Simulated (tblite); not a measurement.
# Run report: C$_{4}$H$_{12}$F$_{2}$OSi$_{2}$, geometry relaxation (part 1 of 2)

C$_{4}$H$_{12}$F$_{2}$OSi$_{2}$, computed with GFN2-xTB geometry optimisation, gas phase (tblite 0.8.0).

It belongs to a series of runs on one base structure; here: constitutional isomer.

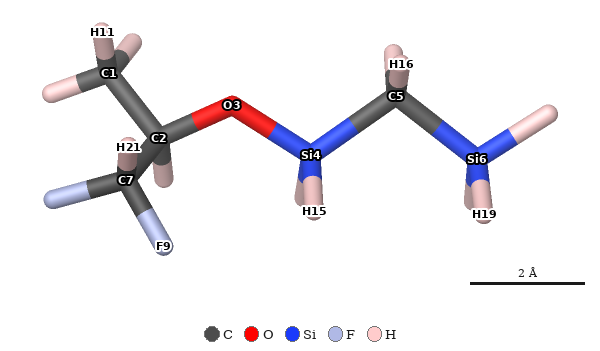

*The structure as given in the input (stick view, seen at a tilt; atoms are numbered from 1 in the order of the input).*

Bond lengths as drawn: C–C 1.51 to 1.54 Å, C–F 1.35 to 1.37 Å, C–H 1.09 to 1.11 Å, C–O 1.44 Å, C–Si 1.83 Å, H–Si 1.49 Å and O–Si 1.65 Å.

## The input
```
{"job": {"kind": "relax", "xc": "GFN2-xTB", "basis": "xTB"}, "charge": 0, "multiplicity": 1}
C     -2.670500    -0.471800    -1.496700
C     -1.814900    -0.263000    -0.264700
O     -0.545600     0.246200    -0.726800
Si     0.844300    -0.045000     0.121400
C      2.352900     0.284000    -0.868800
Si     3.788800    -0.094900     0.205000
C     -2.497600     0.704100     0.712900
F     -3.764300     0.300400     0.967400
F     -1.855800     0.676100     1.918500
H     -2.186500    -1.141600    -2.200300
H     -2.843100     0.478100    -2.021600
H     -3.656300    -0.900500    -1.236900
H     -1.681800    -1.244100     0.236700
H      0.806200    -1.472600     0.553400
H      0.810500     0.819500     1.333800
H      2.374100     1.330900    -1.191500
H      2.369300    -0.333800    -1.772900
H      5.050100     0.145900    -0.541800
H      3.818000     0.777600     1.417400
H      3.805700    -1.516800     0.634400
H     -2.512400     1.738400     0.355300
```

The first line tells a small driver script what to run in tblite; the rest is the geometry in Å.

Run on 1 CPU thread, shared host.

Command:
```bash
OMP_NUM_THREADS=1 python <driver script> task.json out
```

## Output
```
step      E/eV     max force
  0    -863.09646    2.058
  1    -863.25032    0.768
  2    -863.28192    0.314
  3    -863.29071    0.200
  4    -863.29550    0.166
  5    -863.29948    0.135
  6    -863.30269    0.147
  7    -863.30582    0.130
  8    -863.30891    0.151
  9    -863.31178    0.142
 10    -863.31434    0.128
 11    -863.31691    0.109
 12    -863.31976    0.125
 13    -863.32284    0.137
 14    -863.32596    0.111
 15    -863.32900    0.129
 16    -863.33204    0.154
 17    -863.33523    0.131
 18    -863.33831    0.110
 19    -863.34094    0.102
 20    -863.34325    0.105
 21    -863.34560    0.110
 22    -863.34839    0.112
 23    -863.35179    0.128
 24    -863.35534    0.132
 25    -863.35831    0.131
 26    -863.36066    0.124
 27    -863.36287    0.115
 28    -863.36530    0.120
 29    -863.36773    0.112
 30    -863.36956    0.093
 31    -863.37071    0.080
 32    -863.37159    0.068
 33    -863.37251    0.060
 34    -863.37344    0.065
 35    -863.37427    0.072
 36    -863.37503    0.082
 37    -863.37590    0.073
 38    -863.37696    0.070
 39    -863.37806    0.067
 40    -863.37891    0.059
 41    -863.37949    0.051
 42    -863.37996    0.047
 43    -863.38041    0.046
 44    -863.38085    0.038
 45    -863.38131    0.046
 46    -863.38178    0.048
 47    -863.38221    0.056
 48    -863.38258    0.043
 49    -863.38293    0.044
 50    -863.38329    0.046
 51    -863.38365    0.043
 52    -863.38395    0.034
 53    -863.38419    0.031
 54    -863.38441    0.030
 55    -863.38463    0.029
 56    -863.38482    0.028
 57    -863.38499    0.032
 58    -863.38515    0.039
 59    -863.38532    0.033
 60    -863.38546    0.023
 61    -863.38553    0.020
 62    -863.38558    0.017
 63    -863.38564    0.017
 64    -863.38571    0.017
 65    -863.38577    0.018
 66    -863.38580    0.017
 67    -863.38583    0.015
 68    -863.38586    0.016
 69    -863.38590    0.015
 70    -863.38592    0.012
 71    -863.38594    0.012
 72    -863.38595    0.010
 73    -863.38597    0.009
```

## Trajectory as extended XYZ (Å, eV, eV/Å), 11 of the 74 frames kept, from step=0 to step=73
```
21
Properties=species:S:1:pos:R:3:forces:R:3 step=0 energy=-863.09646
C    -2.6705   -0.4718   -1.4967   -0.9760   0.1380  -0.4120
C    -1.8149   -0.2630   -0.2647    0.9250  -0.0260  -0.7220
O    -0.5456    0.2462   -0.7268   -0.7360  -0.5620   0.9870
Si    0.8443   -0.0450    0.1214   -1.5870  -0.2230   1.1470
C     2.3529    0.2840   -0.8688   -0.3810   0.5270  -1.4800
Si    3.7888   -0.0949    0.2050    1.7260  -0.2540   1.0910
C    -2.4976    0.7041    0.7129    0.5320  -0.3980   0.2330
F    -3.7643    0.3004    0.9674    0.0960   0.0770  -0.0610
F    -1.8558    0.6761    1.9185   -0.1860   0.0980  -0.2920
H    -2.1865   -1.1416   -2.2003    0.1340  -0.0490   0.1180
H    -2.8431    0.4781   -2.0216    0.0930  -0.2100   0.2370
H    -3.6563   -0.9005   -1.2369    0.5060   0.2140  -0.0280
H    -1.6818   -1.2441    0.2367    0.1150   0.5150  -0.0050
H     0.8062   -1.4726    0.5534    0.0020   0.3480  -0.1240
H     0.8105    0.8195    1.3338    0.0530  -0.2560  -0.3170
H     2.3741    1.3309   -1.1915    0.0450  -0.2370  -0.0290
H     2.3693   -0.3338   -1.7729    0.0340   0.1870   0.1000
H     5.0501    0.1459   -0.5418   -0.2520  -0.0330   0.1160
H     3.8180    0.7776    1.4174   -0.0640  -0.3140  -0.4320
H     3.8057   -1.5168    0.6344   -0.0640   0.3770  -0.1110
H    -2.5124    1.7384    0.3553   -0.0180   0.0790  -0.0160
21
Properties=species:S:1:pos:R:3:forces:R:3 step=7 energy=-863.30582
C    -2.6915   -0.4675   -1.5208    0.0240   0.0010   0.0440
C    -1.8158   -0.2714   -0.2893    0.1250  -0.0090  -0.0340
O    -0.5719    0.2259   -0.6703    0.0620   0.0170  -0.0330
Si    0.8017   -0.0507    0.1748   -0.0200   0.0020   0.0840
C     2.3296    0.2871   -0.8712   -0.0080   0.0220  -0.0310
Si    3.8368   -0.0935    0.2085    0.1100   0.0000   0.0360
C    -2.4784    0.6910    0.6996   -0.0070  -0.0030  -0.0010
F    -3.7492    0.3001    0.9521   -0.0700   0.0200   0.0330
F    -1.8445    0.6737    1.8959    0.0230  -0.0220  -0.0210
H    -2.1824   -1.1472   -2.1999   -0.0610   0.0500  -0.0110
H    -2.8473    0.4876   -2.0197    0.0070  -0.0700   0.0040
H    -3.6491   -0.8914   -1.2297    0.0090   0.0240  -0.0570
H    -1.6795   -1.2226    0.2419   -0.0810  -0.0520  -0.0150
H     0.7949   -1.4674    0.5600   -0.0300  -0.0030   0.0570
H     0.8098    0.8160    1.3517    0.0000  -0.0240   0.0600
H     2.3720    1.3196   -1.2054   -0.0570   0.0820   0.0380
H     2.3632   -0.3165   -1.7742   -0.0800  -0.0860  -0.0070
H     5.0695    0.1496   -0.5480   -0.0140   0.0050  -0.0060
H     3.8179    0.7597    1.3989    0.0250  -0.0160  -0.0520
H     3.8048   -1.4953    0.6327    0.0220   0.0360  -0.0290
H    -2.4995    1.7302    0.3465    0.0200   0.0270  -0.0580
21
Properties=species:S:1:pos:R:3:forces:R:3 step=15 energy=-863.32900
C    -2.6850   -0.4634   -1.5377    0.0030   0.0290  -0.0030
C    -1.8087   -0.2858   -0.3033    0.0530  -0.0260   0.0000
O    -0.5479    0.1978   -0.6435   -0.0120   0.0120  -0.0890
Si    0.8076   -0.0542    0.2422   -0.1120  -0.0410   0.0480
C     2.3084    0.2908   -0.8467   -0.0640  -0.0220   0.0530
Si    3.8638   -0.0787    0.1722    0.0210  -0.0040   0.0520
C    -2.4639    0.6880    0.6767   -0.0460   0.0160   0.0350
F    -3.7402    0.3304    0.9464   -0.0990  -0.0530  -0.0280
F    -1.8261    0.6674    1.8698    0.0410   0.0470   0.0050
H    -2.2032   -1.1433   -2.2345    0.0250   0.0170   0.0240
H    -2.8394    0.4927   -2.0299    0.0220   0.0270  -0.0250
H    -3.6474   -0.8749   -1.2438    0.0120   0.0120  -0.0260
H    -1.7119   -1.2443    0.2208    0.0190  -0.0780   0.0320
H     0.7621   -1.4656    0.6351    0.0570  -0.0580   0.0680
H     0.8090    0.7931    1.4343    0.0020   0.0060  -0.0130
H     2.3148    1.3278   -1.1787    0.0040  -0.0520  -0.0210
H     2.2819   -0.3334   -1.7387    0.0270   0.0630  -0.0020
H     5.0993    0.1656   -0.5833   -0.0950   0.0100  -0.0310
H     3.8551    0.7644    1.3689    0.0400   0.0220  -0.0350
H     3.8369   -1.4771    0.6053    0.0330   0.0050  -0.0460
H    -2.4741    1.7195    0.3026    0.0690   0.0690   0.0030
21
Properties=species:S:1:pos:R:3:forces:R:3 step=22 energy=-863.34839
C    -2.6724   -0.4496   -1.5530   -0.0490  -0.0010  -0.0870
C    -1.8075   -0.3038   -0.3104    0.0410  -0.0040  -0.0030
O    -0.5343    0.1514   -0.6384    0.0340  -0.0290   0.0770
Si    0.7825   -0.0856    0.3079    0.0930   0.0000  -0.0060
C     2.2650    0.2796   -0.7982    0.0170   0.0020  -0.0600
Si    3.8659   -0.0666    0.1563   -0.0120   0.0100  -0.0340
C    -2.4531    0.6881    0.6571    0.0030   0.0440   0.0720
F    -3.7365    0.3527    0.9228   -0.0450  -0.0110  -0.0270
F    -1.8209    0.6877    1.8530    0.0260  -0.0660   0.0660
H    -2.1983   -1.1268   -2.2536    0.0850  -0.0690  -0.0240
H    -2.8060    0.5088   -2.0437    0.0210   0.1030  -0.0010
H    -3.6436   -0.8484   -1.2788   -0.0550  -0.0050   0.0090
H    -1.7306   -1.2718    0.2001   -0.0440  -0.0220   0.0820
H     0.7663   -1.4874    0.7489   -0.0040   0.0150  -0.0130
H     0.7967    0.7740    1.4923   -0.0620   0.0130  -0.0420
H     2.2540    1.3143   -1.1409   -0.0210  -0.0360   0.0670
H     2.2219   -0.3326   -1.6986    0.0360  -0.0090   0.0330
H     5.0594    0.1929   -0.6536   -0.0340   0.0320  -0.0810
H     3.9206    0.7971    1.3352   -0.0050  -0.0230   0.0150
H     3.8927   -1.4739    0.5534    0.0000   0.0000   0.0340
H    -2.4310    1.7169    0.2765   -0.0260   0.0560  -0.0770
21
Properties=species:S:1:pos:R:3:forces:R:3 step=29 energy=-863.36773
C    -2.6453   -0.4286   -1.5789   -0.0060  -0.0250   0.0320
C    -1.8112   -0.3260   -0.3047   -0.0190   0.0110   0.0030
O    -0.5136    0.0720   -0.6006   -0.0280  -0.0340   0.0290
Si    0.7814   -0.1319    0.3790    0.0150   0.0120  -0.0410
C     2.2356    0.2557   -0.7525   -0.0260   0.0190  -0.0270
Si    3.8810   -0.0532    0.1277   -0.0640   0.0220  -0.0890
C    -2.4448    0.6964    0.6431   -0.0060  -0.0350  -0.0260
F    -3.7416    0.3863    0.8825    0.0110   0.0530   0.0080
F    -1.8313    0.6801    1.8503   -0.0800   0.0280  -0.0330
H    -2.1619   -1.1154   -2.2679    0.0090   0.0450  -0.0110
H    -2.7415    0.5478   -2.0512    0.0780  -0.0610   0.0130
H    -3.6365   -0.8043   -1.3395   -0.0050   0.0030  -0.0060
H    -1.7926   -1.2932    0.2205   -0.0430   0.0450  -0.0350
H     0.7820   -1.5143    0.8678    0.0020  -0.0220  -0.0090
H     0.7424    0.7737    1.5247    0.0150   0.0200   0.0160
H     2.1767    1.2973   -1.0688    0.0350  -0.0480  -0.0100
H     2.1886   -0.3453   -1.6612   -0.0120   0.0340   0.0500
H     4.9743    0.2485   -0.7961    0.0790   0.0120  -0.0320
H     3.9885    0.8092    1.3007    0.0090   0.0020   0.0440
H     3.9568   -1.4581    0.5200    0.0340  -0.0260   0.0410
H    -2.3961    1.7201    0.2394    0.0020  -0.0540   0.0830
21
Properties=species:S:1:pos:R:3:forces:R:3 step=36 energy=-863.37503
C    -2.6333   -0.4276   -1.5868    0.0300   0.0300   0.0150
C    -1.8236   -0.3385   -0.2970   -0.0260  -0.0020   0.0270
O    -0.5152    0.0314   -0.5787   -0.0340   0.0070   0.0350
Si    0.7787   -0.1473    0.4063    0.0060   0.0130  -0.0270
C     2.2217    0.2509   -0.7369    0.0200  -0.0020  -0.0160
Si    3.8916   -0.0444    0.0998   -0.0030  -0.0020  -0.0020
C    -2.4539    0.6975    0.6412    0.0030  -0.0070  -0.0130
F    -3.7602    0.4161    0.8640    0.0190   0.0160  -0.0210
F    -1.8605    0.6786    1.8579   -0.0410  -0.0330  -0.0090
H    -2.1399   -1.1064   -2.2773   -0.0260  -0.0320   0.0540
H    -2.6847    0.5529   -2.0537   -0.0390   0.0070  -0.0090
H    -3.6368   -0.7863   -1.3690    0.0460   0.0310  -0.0610
H    -1.8382   -1.3047    0.2264    0.0050  -0.0010   0.0180
H     0.7917   -1.5267    0.9044    0.0130  -0.0010   0.0000
H     0.7313    0.7775    1.5366    0.0110   0.0020   0.0210
H     2.1605    1.2912   -1.0541   -0.0060  -0.0120  -0.0090
H     2.1633   -0.3485   -1.6442   -0.0170   0.0000  -0.0040
H     4.9630    0.2707   -0.8522    0.0050  -0.0090   0.0280
H     4.0166    0.8018    1.2850    0.0120   0.0350  -0.0030
H     3.9987   -1.4419    0.5173    0.0230  -0.0200  -0.0240
H    -2.3797    1.7209    0.2452    0.0000  -0.0180   0.0010
```

The GFN2-xTB geometry optimisation behind this (21 atoms in its input) needed 0.6 s on one thread of Arm Neoverse V2, with a peak memory of 0.18 GiB. The machine was shared with other jobs, which can slow a run.
